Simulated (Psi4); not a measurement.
# C2H5N (n-methylmethanimine): SCAN/def2-TZVPPD (density fitting, sweep point 5)

Aim: the charge distribution of C2H5N (n-methylmethanimine). 

The calculation is run with Psi4 1.11.

### 1 The molecule

C2H5N has 8 atoms, charge 0, and is taken as a singlet. SMILES: `C=NC`. The shape is that of a PBE0-D4/def2-TZVP optimisation.

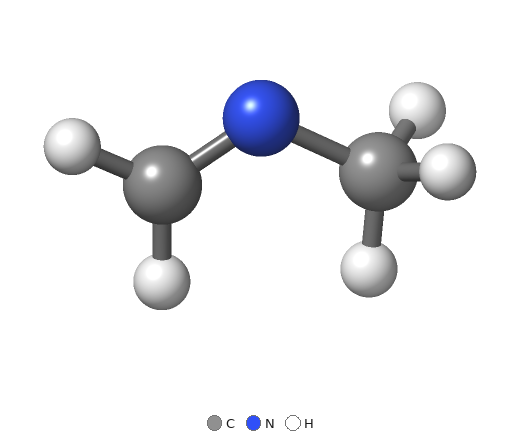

The structure, seen from a chosen angle (carbon grey, nitrogen blue, hydrogen white).

### 2 The charge distribution at SCAN/def2-TZVPPD (density fitting, sweep point 5)

Input file calc.inp:

```
memory 1600 mb

molecule molecule1 {
  0 1
  C     -0.710300     0.748600    -0.789300
  N      0.446000     0.313400    -0.558400
  C      0.623700    -0.564000     0.568100
  H     -1.585200     0.492200    -0.173900
  H     -0.872600     1.413800    -1.636900
  H     -0.302900    -0.759200     1.127700
  H      1.036200    -1.514100     0.218000
  H      1.365100    -0.130600     1.244700
  symmetry c1
}

set globals {
  basis                def2-TZVPPD
  reference            rks
  puream               true
  scf_type             df
  dft_radial_points    99
  dft_spherical_points 590
}

result, w = energy("scan", return_wfn=True)
oeprop(w, "DIPOLE", "QUADRUPOLE", "MULLIKEN_CHARGES", "LOWDIN_CHARGES")
```

Started as:

```bash
psi4 -n 1 calc.inp calc.out
```

calc.out:

```text
Psi4 1.11 release

   => Loading Basis Set <=

    Name: DEF2-TZVPPD
    Role: ORBITAL
    Keyword: BASIS

         ---------------------------------------------------------
                                   SCF
                              RKS Reference
                        1 Threads,   1525 MiB Core
         ---------------------------------------------------------

  ==> Geometry <==

    Molecular point group: c1
    Full point group: C1

    Geometry (in Angstrom), charge = 0, multiplicity = 1:

[... 142 lines left out ...]
   @DF-RKS iter   1:  -133.57042048884583   -2.32013e-01   4.27365e-03 DIIS/ADIIS
[... 3 lines left out ...]
   @DF-RKS iter   5:  -133.92596415869116   -6.09147e-03   1.18354e-04 DIIS/ADIIS
[... 3 lines left out ...]
   @DF-RKS iter   9:  -133.92624136535736   -1.33483e-07   5.55356e-07 DIIS
[... 36 lines left out ...]
    Nuclear Repulsion Energy =             72.5132543013668993
[... 3 lines left out ...]
    Empirical Dispersion Energy =           0.0000000000000000
[... 17 lines left out ...]
 Dipole Y            :          0.9972623           -1.1317762           -0.1345139
[... 19 lines left out ...]
 Dipole Z            :         -1.4644754            1.7868560            0.3223806
[... 9 lines left out ...]
 ------------------------------------------------------------------------------------
  Mulliken Charges: (a.u.)
   Center  Symbol    Alpha    Beta     Spin     Total
       1     C     2.93211  2.93211  0.00000  0.13578
       2     N     3.70747  3.70747  0.00000 -0.41493
       3     C     2.95533  2.95533  0.00000  0.08934
[... 4 lines of this table left out ...]
       8     H     0.49496  0.49496  0.00000  0.01009

   Total alpha = 12.00000, Total beta = 12.00000, Total charge = -0.00000

  Lowdin Charges: (a.u.)
   Center  Symbol    Alpha    Beta     Spin     Total
       1     C     2.97189  2.97189  0.00000  0.05621
       2     N     3.50695  3.50695  0.00000 -0.01390
       3     C     2.97425  2.97425  0.00000  0.05150
[... 4 lines of this table left out ...]
       8     H     0.50534  0.50534  0.00000 -0.01068

  Total alpha = 12.00000, Total beta = 12.00000, Total charge = -0.00000

    Psi4 run time: 0:02:13.81
```

Run time: 2.3 min. Hardware: 1 thread of Intel Xeon Platinum 8175M at 2.50GHz (Skylake/Cascade Lake), shared host; peak memory 1.2 GiB.

Atomic charges (e):

| atom | Löwdin | Mulliken |
| --- | --- | --- |
| C1 | +0.056 | +0.136 |
| N2 | -0.014 | -0.415 |
| C3 | +0.051 | +0.089 |
| H4 | -0.024 | +0.043 |
| H5 | -0.029 | +0.053 |
| H6 | -0.020 | +0.072 |
| H7 | -0.011 | +0.011 |
| H8 | -0.011 | +0.010 |

### 3 What came out

Level: SCAN/def2-TZVPPD (density fitting, sweep point 5).

| quantity | value |
| --- | --- |
| total energy | -133.92624 Eh |
| dipole moment | 1.48 D |
| HOMO energy | -6.20 eV |
| LUMO energy | -1.18 eV |
| HOMO–LUMO gap | 5.03 eV |
